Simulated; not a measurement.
# TiSiN2H9OF: geometry relaxation (part 1 of 2)

System: TiSiN2H9OF.
Method: RKS PBE/def2-SVP.

The input holds or restrains some coordinates. It belongs to a series of runs on one base structure; here: pulled along the bonds that form and break, towards end A.

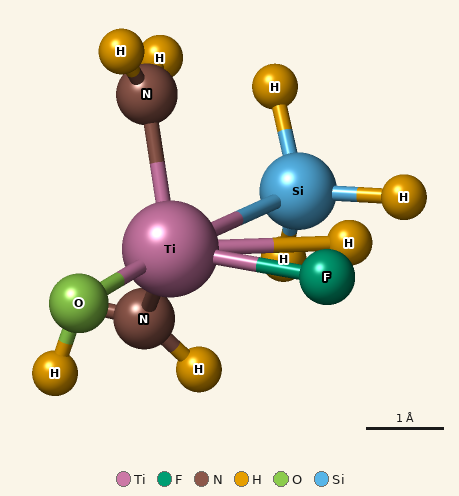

**Figure 1.** The structure as given in the input (ball-and-stick view, seen at a tilt). Sticks mark near contacts.

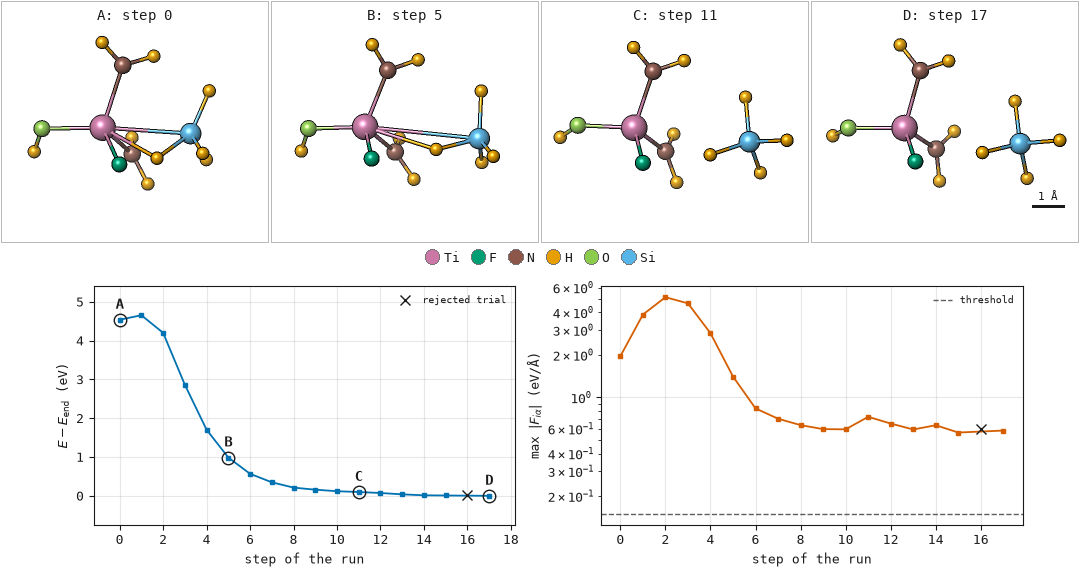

**Figure 2.** Frames of the restrained relaxation (ball-and-stick view, seen at a tilt) above the curves, on which the letters mark them (the first geometry is step 0 here and step 1 in the log).

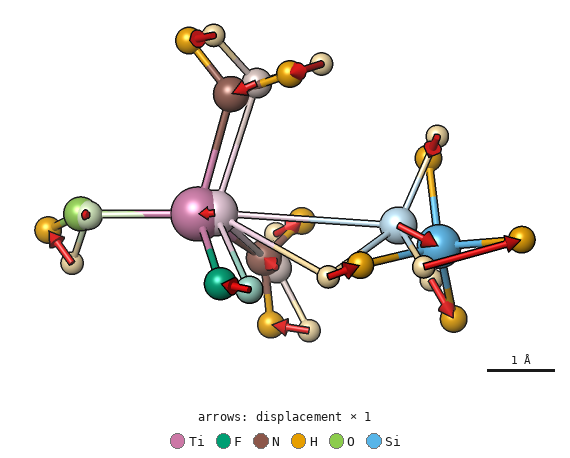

**Figure 3.** Start (faint) and end (solid) with the displacements as red arrows, at true length (ball-and-stick view, seen at a tilt). The two geometries are laid on each other by the best rigid fit. The atom that moves furthest after the best rigid fit is H14 (1.53 Å). Largest moves by element: H 1.53 Å, Si 0.73 Å, F 0.55 Å, N 0.42 Å, Ti 0.26 Å, O 0.15 Å. Among the contacts that change: Ti1–Si11 2.760 → 3.667 Å, Ti1–H15 2.406 → 2.832 Å, Ti1–F2 2.180 → 1.812 Å, Si11–H15 1.817 → 1.476 Å. Bonds break: Ti1–Si11 (2.76 → 3.67 Å). Among the angles that change: H14–Si11–H15 50.7° → 110.3°, Ti1–O6–H7 109.5° → 131.3°, H13–Si11–H15 131.2° → 110.5°. After 17 geometry steps the energy has fallen by 4.538 eV. The largest force component goes from 2 to 0.58 eV/Å. The line search rejected the trial step at point 16 (counted from 0) and went back. (Atoms are counted from 1 in the order of the input.)

The input and output of the run follow.

### Input
```yaml
crystal:
  periodic: [false, false, false]
  atoms:
    - { symbol: Ti, position_ang: [0.0, 0.0, 0.0] }
    - { symbol: F, position_ang: [0.0, 0.0, 2.18] }
    - { symbol: "N", position_ang: [1.9426, 0.0, -0.686] }
    - { symbol: H, position_ang: [2.4408, -0.918, -0.8667] }
    - { symbol: H, position_ang: [2.4438, 0.918, -0.8582] }
    - { symbol: O, position_ang: [-0.9043, 1.5667, -0.6394] }
    - { symbol: H, position_ang: [-1.8621, 1.336, -0.8617] }
    - { symbol: "N", position_ang: [-0.9703, -1.681, -0.686] }
    - { symbol: H, position_ang: [-1.5052, -2.2973, -0.0095] }
    - { symbol: H, position_ang: [-0.9349, -1.9302, -1.7156] }
    - { symbol: Si, position_ang: [1.027, -2.4095, 0.8703] }
    - { symbol: H, position_ang: [0.1094, -3.4876, 0.5138] }
    - { symbol: H, position_ang: [2.3218, -2.6443, 0.2379] }
    - { symbol: H, position_ang: [1.1939, -2.3729, 2.3203] }
    - { symbol: H, position_ang: [0.4883, -1.1456, 2.0588] }
basis:
  gaussian: { orbitals: def2-SVP }
hamiltonian:
  xc: pbe
relax:
  f_tol: 0.15
  max_steps: 25
  restrain:
    - { distance: [0, 10], at: 3.66, k: 30.0 }
    - { distance: [14, 1], at: 2.12, k: 30.0 }
    - { distance: [0, 1], at: 1.83, k: 30.0 }
    - { distance: [14, 10], at: 1.46, k: 30.0 }
```

Run as:
```bash
dft run input.yaml --threads 4 --pin off --max-ram 5120MiB --backend cpu --events-out ev --progress --plain --runs-dir out
```

### What the program printed
```
The last accepted step is kept in [file] (removed where the run ends without a failure and the disk answers)
Engine: dft, aarch64-unknown-linux-gnu
Functional definition: PBE
  parameter kappa = 0.804
  parameter beta = 0.06672455060314922
  exchange = pbe_x(kappa = kappa, mu = beta*pi^2/3)
  correlation = pbe_c(beta = beta)
1733 factors; their error is unknown
mean field evaluation 1: about -38827.7015 eV, gradient 1.1e2 eV
mean field evaluation 2: about -38249.9465 eV, gradient 4.3e2 eV
mean field evaluation 4: about -38649.9677 eV, gradient 3.4e2 eV
mean field evaluation 8: about -38853.8692 eV, gradient 3.6e-3 eV
mean field evaluation 16: about -38851.1599 eV, gradient 1.1e1 eV
mean field -38853.78583097 eV, -1427.8502932461 hartree, gradient 1.5e-5 eV, S^2 0.000000; 2 other end points of the search recorded, 0 dependent functions left out
the calculation of the forces begins
reference -38853.78592727 eV, -1427.8502967851 hartree; 38, 38 occupied and 112, 112 virtual orbitals, 1733 factors
relax step   1: F+E_penalty+E_count = -38853.78583097 eV  Δ(F+E_penalty+E_count) = +0.000e0 eV  max|allowed force component| = 1.959e0 eV/Å  E_restraint = 27.21612715 eV  max|allowed force component, restraints' pulls added| = 2.987e1 eV/Å  Δτ_max = 0.0000 Å  (103 SCF iters, accepted)
  distance Ti 0 - Si 10 = 2.7600 Å
  distance H 14 - F 1 = 1.2512 Å
  distance Ti 0 - F 1 = 2.1800 Å
  distance H 14 - Si 10 = 1.8166 Å
these checks for a lower state are left out or cut short: starts, cluster_reference, orbital_swaps, neighbouring_geometries, increment
1733 factors; their error is unknown
mean field evaluation 32: about -38853.6699 eV, gradient 1.4e-5 eV
mean field -38853.66993216 eV, -1427.8460340435 hartree, gradient 1.4e-5 eV, S^2 0.000000; 0 other end points of the search recorded, 0 dependent functions left out
[... from here on the field's lines of each further geometry are left out, up to the last ...]
relax step   2: F+E_penalty+E_count = -38853.66993216 eV  Δ(F+E_penalty+E_count) = +1.159e-1 eV  max|allowed force component| = 3.861e0 eV/Å  E_restraint = 11.61161254 eV  max|allowed force component, restraints' pulls added| = 2.003e1 eV/Å  Δτ_max = 0.1948 Å  (51 SCF iters, accepted)
relax step   3: F+E_penalty+E_count = -38854.12291311 eV  Δ(F+E_penalty+E_count) = -4.530e-1 eV  max|allowed force component| = 5.126e0 eV/Å  E_restraint = 3.14632052 eV  max|allowed force component, restraints' pulls added| = 7.340e0 eV/Å  Δτ_max = 0.1949 Å  (49 SCF iters, accepted)
relax step   4: F+E_penalty+E_count = -38855.46253216 eV  Δ(F+E_penalty+E_count) = -1.340e0 eV  max|allowed force component| = 4.636e0 eV/Å  E_restraint = 0.43486681 eV  max|allowed force component, restraints' pulls added| = 2.412e0 eV/Å  Δτ_max = 0.1913 Å  (42 SCF iters, accepted)
relax step   5: F+E_penalty+E_count = -38856.62087375 eV  Δ(F+E_penalty+E_count) = -1.158e0 eV  max|allowed force component| = 2.848e0 eV/Å  E_restraint = 0.15266521 eV  max|allowed force component, restraints' pulls added| = 1.664e0 eV/Å  Δτ_max = 0.1949 Å  (36 SCF iters, accepted)
relax step   6: F+E_penalty+E_count = -38857.33714452 eV  Δ(F+E_penalty+E_count) = -7.163e-1 eV  max|allowed force component| = 1.406e0 eV/Å  E_restraint = 0.06814451 eV  max|allowed force component, restraints' pulls added| = 1.331e0 eV/Å  Δτ_max = 0.1950 Å  (34 SCF iters, accepted)
relax step   7: F+E_penalty+E_count = -38857.75620733 eV  Δ(F+E_penalty+E_count) = -4.191e-1 eV  max|allowed force component| = 8.369e-1 eV/Å  E_restraint = 0.02469098 eV  max|allowed force component, restraints' pulls added| = 8.369e-1 eV/Å  Δτ_max = 0.1949 Å  (34 SCF iters, accepted)
relax step   8: F+E_penalty+E_count = -38857.97530597 eV  Δ(F+E_penalty+E_count) = -2.191e-1 eV  max|allowed force component| = 7.073e-1 eV/Å  E_restraint = 0.01081728 eV  max|allowed force component, restraints' pulls added| = 5.557e-1 eV/Å  Δτ_max = 0.1999 Å  (34 SCF iters, accepted)
relax step   9: F+E_penalty+E_count = -38858.11207616 eV  Δ(F+E_penalty+E_count) = -1.368e-1 eV  max|allowed force component| = 6.372e-1 eV/Å  E_restraint = 0.00653108 eV  max|allowed force component, restraints' pulls added| = 3.454e-1 eV/Å  Δτ_max = 0.1948 Å  (34 SCF iters, accepted)
relax step  10: F+E_penalty+E_count = -38858.16603619 eV  Δ(F+E_penalty+E_count) = -5.396e-2 eV  max|allowed force component| = 5.972e-1 eV/Å  E_restraint = 0.01110245 eV  max|allowed force component, restraints' pulls added| = 1.722e-1 eV/Å  Δτ_max = 0.2000 Å  (33 SCF iters, accepted)
relax step  11: F+E_penalty+E_count = -38858.20485158 eV  Δ(F+E_penalty+E_count) = -3.882e-2 eV  max|allowed force component| = 5.951e-1 eV/Å  E_restraint = 0.01110306 eV  max|allowed force component, restraints' pulls added| = 2.451e-1 eV/Å  Δτ_max = 0.1999 Å  (33 SCF iters, accepted)
relax step  12: F+E_penalty+E_count = -38858.22582249 eV  Δ(F+E_penalty+E_count) = -2.097e-2 eV  max|allowed force component| = 7.300e-1 eV/Å  E_restraint = 0.01174751 eV  max|allowed force component, restraints' pulls added| = 7.300e-1 eV/Å  Δτ_max = 0.1910 Å  (38 SCF iters, accepted)
relax step  13: F+E_penalty+E_count = -38858.25133754 eV  Δ(F+E_penalty+E_count) = -2.552e-2 eV  max|allowed force component| = 6.540e-1 eV/Å  E_restraint = 0.01076178 eV  max|allowed force component, restraints' pulls added| = 5.414e-1 eV/Å  Δτ_max = 0.0900 Å  (32 SCF iters, accepted)
relax step  14: F+E_penalty+E_count = -38858.28565737 eV  Δ(F+E_penalty+E_count) = -3.432e-2 eV  max|allowed force component| = 5.937e-1 eV/Å  E_restraint = 0.01058685 eV  max|allowed force component, restraints' pulls added| = 2.466e-1 eV/Å  Δτ_max = 0.2000 Å  (39 SCF iters, accepted)
relax step  15: F+E_penalty+E_count = -38858.31091408 eV  Δ(F+E_penalty+E_count) = -2.526e-2 eV  max|allowed force component| = 6.360e-1 eV/Å  E_restraint = 0.00969385 eV  max|allowed force component, restraints' pulls added| = 1.653e-1 eV/Å  Δτ_max = 0.2000 Å  (38 SCF iters, accepted)
relax step  16: F+E_penalty+E_count = -38858.31540380 eV  Δ(F+E_penalty+E_count) = -4.490e-3 eV  max|allowed force component| = 5.649e-1 eV/Å  E_restraint = 0.01007967 eV  max|allowed force component, restraints' pulls added| = 1.896e-1 eV/Å  Δτ_max = 0.1921 Å  (38 SCF iters, accepted)
relax step  17: F+E_penalty+E_count = -38858.30581110 eV  Δ(F+E_penalty+E_count) = +9.593e-3 eV  max|allowed force component| = 5.991e-1 eV/Å  E_restraint = 0.01155762 eV  max|allowed force component, restraints' pulls added| = 2.778e-1 eV/Å  Δτ_max = 0.1537 Å  (39 SCF iters, rejected (line search))
the calculation of the forces begins
reference -38858.32416920 eV, -1428.0170740999 hartree; 38, 38 occupied and 112, 112 virtual orbitals, 1733 factors
relax step  18: F+E_penalty+E_count = -38858.32407173 eV  Δ(F+E_penalty+E_count) = -8.668e-3 eV  max|allowed force component| = 5.832e-1 eV/Å  E_restraint = 0.00974683 eV  max|allowed force component, restraints' pulls added| = 8.302e-2 eV/Å  Δτ_max = 0.0751 Å  (32 SCF iters, accepted)
  distance Ti 0 - Si 10 = 3.6667 Å
  distance H 14 - F 1 = 2.1272 Å
  distance Ti 0 - F 1 = 1.8123 Å
  distance H 14 - Si 10 = 1.4755 Å
1733 factors; their error is unknown
mean field evaluation 160: about -38851.5048 eV, gradient 5.8e1 eV
mean field -38858.32407173 eV, -1428.0170705179 hartree, gradient 1.0e-5 eV, S^2 0.000000; 1 other end points of the search recorded, 0 dependent functions left out
the calculation of the forces begins
reference -38858.32416920 eV, -1428.0170740999 hartree; 38, 38 occupied and 112, 112 virtual orbitals, 1733 factors
Total energy: -38858.32416920 eV, -1428.0170740999 hartree
Atom 0 at    -0.109898     0.228049    -0.044409 Å, force    -0.080512     0.154698     0.478943 eV/Å
Atom 1 at    -0.243804     0.279409     1.762231 Å, force    -0.076238     0.189360    -0.560267 eV/Å
Atom 2 at     1.649858     0.302665    -0.692155 Å, force     0.034078     0.017470    -0.035425 eV/Å
Atom 3 at     2.431434    -0.224736    -0.283234 Å, force    -0.022312     0.035590    -0.013271 eV/Å
Atom 4 at     1.998655     0.993876    -1.367145 Å, force    -0.007420    -0.057015     0.042039 eV/Å
Atom 5 at    -0.975928     1.621954    -0.770751 Å, force    -0.026301     0.045719    -0.032679 eV/Å
Atom 6 at    -1.699190     1.661082    -1.419810 Å, force     0.011608    -0.021634     0.017270 eV/Å
Atom 7 at    -0.839420    -1.406844    -0.664602 Å, force    -0.051486    -0.061269    -0.000671 eV/Å
Atom 8 at    -1.702071    -1.821313    -0.284708 Å, force     0.083016     0.021863    -0.039568 eV/Å
Atom 9 at    -0.419877    -2.045504    -1.350309 Å, force    -0.044868     0.054063     0.049208 eV/Å
Atom 10 at     1.123102    -2.909223     1.398437 Å, force     0.188599    -0.583169    -0.159169 eV/Å
Atom 11 at    -0.086920    -3.777455     1.194227 Å, force     0.001715    -0.000459     0.007890 eV/Å
Atom 12 at     1.854546    -2.750427     0.091423 Å, force     0.008799    -0.003150     0.004419 eV/Å
Atom 13 at     2.057731    -3.626368     2.341043 Å, force    -0.009721     0.008002     0.019970 eV/Å
Atom 14 at     0.752582    -1.590867     1.947761 Å, force    -0.008957     0.199932     0.221312 eV/Å
Dipole moment:    -0.092633    -0.050088    -0.637439 e Å
```

### Trajectory as extended XYZ (Å, eV, eV/Å), 18 frames, from step=1 to step=18
```
15
Properties=species:S:1:pos:R:3:forces:R:3 step=1 energy=-38853.78583
Ti    0.0000    0.0000    0.0000    1.7768  -1.7462  -0.8545
F     0.0000    0.0000    2.1800    0.1232  -0.2633  -0.5433
N     1.9426    0.0000   -0.6860   -1.9594   0.3021   0.5708
H     2.4408   -0.9180   -0.8667   -0.2601   1.6072   0.0741
H     2.4438    0.9180   -0.8582   -0.2696  -1.3739  -0.0125
O    -0.9043    1.5667   -0.6394   -0.7654  -1.7675   0.5621
H    -1.8621    1.3360   -0.8617    1.2274   0.5194   0.1988
N    -0.9703   -1.6810   -0.6860    0.0145   1.8817  -0.2664
H    -1.5052   -2.2973   -0.0095    0.8123   0.4258  -1.4834
H    -0.9349   -1.9302   -1.7156   -0.6286   0.0744   1.3021
Si    1.0270   -2.4095    0.8703   -0.8736   0.8405  -0.3004
H     0.1094   -3.4876    0.5138   -0.2116  -0.9274   0.3646
H     2.3218   -2.6443    0.2379    0.7803  -0.1480  -0.1567
H     1.1939   -2.3729    2.3203    0.7541  -0.8577   1.7980
H     0.4883   -1.1456    2.0588   -0.5204   1.4331  -1.2533
15
Properties=species:S:1:pos:R:3:forces:R:3 step=2 energy=-38853.66993
Ti   -0.0491    0.1423    0.0109    2.2778  -3.8610   0.8275
F    -0.0503    0.1187    2.0874   -0.4933   1.1573  -1.6914
N     1.9136    0.0070   -0.6776   -1.9739   0.5565   0.5091
H     2.4319   -0.8977   -0.8638   -0.5069   1.4160   0.1727
H     2.4391    0.9030   -0.8582   -0.2376  -1.1074   0.0102
O    -0.9225    1.5837   -0.6427   -0.5317  -0.5377   0.1278
H    -1.8588    1.3400   -0.8623    0.4377   0.4051  -0.0230
N    -0.9665   -1.6452   -0.6834    0.1826   2.1381   0.0735
H    -1.4923   -2.2884   -0.0272    0.7490   0.6572  -1.1939
H    -0.9412   -1.9256   -1.7006   -0.4505   0.1811   1.1105
Si    1.0802   -2.5473    0.9759   -0.6544   1.1136  -0.5042
H     0.1021   -3.5110    0.5204   -0.4380  -0.9013   0.2792
H     2.3377   -2.6502    0.2371    0.5929   0.0835  -0.0932
H     1.2092   -2.3896    2.3708    1.2930  -1.6719   2.8738
H     0.5576   -1.3053    1.9713   -0.2467   0.3708  -2.4785
15
Properties=species:S:1:pos:R:3:forces:R:3 step=3 energy=-38854.12291
Ti   -0.0782    0.2299    0.0405    2.7268  -5.1263   1.3788
F    -0.1163    0.2750    1.9914   -0.4223   0.8997  -2.3201
N     1.8834    0.0168   -0.6704   -1.7570   0.6082   0.4899
H     2.4198   -0.8763   -0.8594   -0.6848   1.2850   0.2561
H     2.4350    0.8894   -0.8576   -0.2551  -0.8584   0.0088
O    -0.9299    1.5859   -0.6465   -0.8412   0.8874  -0.4503
H    -1.8571    1.3452   -0.8643    0.0293   0.3261  -0.1561
N    -0.9631   -1.6102   -0.6796    0.2835   2.0558   0.4327
H    -1.4812   -2.2748   -0.0424    0.6255   0.7523  -0.9514
H    -0.9461   -1.9208   -1.6846   -0.2589   0.2929   0.9754
Si    1.1272   -2.6621    1.0523   -0.2804   0.5372  -0.8513
H     0.0926   -3.5242    0.5235   -0.4758  -0.7862   0.2263
H     2.3461   -2.6454    0.2349    0.3988   0.1998  -0.0582
H     1.2371   -2.4290    2.4232    1.5629  -2.0942   3.2957
H     0.6214   -1.4652    1.8970   -0.6513   1.0209  -2.2763
15
Properties=species:S:1:pos:R:3:forces:R:3 step=4 energy=-38855.46253
Ti   -0.0821    0.2612    0.0296    2.1694  -4.6364   0.2167
F    -0.1603    0.3778    1.8595   -0.2465   0.4770  -1.1852
N     1.8308    0.0421   -0.6587   -1.2836   0.4847   0.3395
H     2.3804   -0.8342   -0.8439   -0.6984   0.8754   0.2624
H     2.4204    0.8757   -0.8570   -0.2589  -0.4093   0.0273
O    -0.9478    1.6104   -0.6629   -0.6054   0.9761  -0.4745
H    -1.8680    1.3643   -0.8788   -0.1631   0.2606  -0.2012
N    -0.9567   -1.5392   -0.6659    0.2850   1.5978   0.4267
H    -1.4591   -2.2340   -0.0617    0.4692   0.7198  -0.5000
H    -0.9460   -1.8937   -1.6508   -0.0573   0.4462   0.6896
Si    1.1877   -2.8063    1.1480   -0.2777   0.8533  -0.6591
H     0.0813   -3.5542    0.5412   -0.1882  -0.6442   0.2599
H     2.3541   -2.6356    0.2384    0.1274  -0.0056   0.1596
H     1.3168   -2.5565    2.5415    1.2959  -1.9298   2.3244
H     0.6393   -1.5434    1.7793   -0.5680   0.9343  -1.6863
```

Cost: the PBE/def2-SVP relaxation behind this (15 atoms in its input) needed 55 s (wall time) on 4 threads of Arm Neoverse V1, with a peak memory of 0.24 GiB. The host was shared, and the program was a development build.
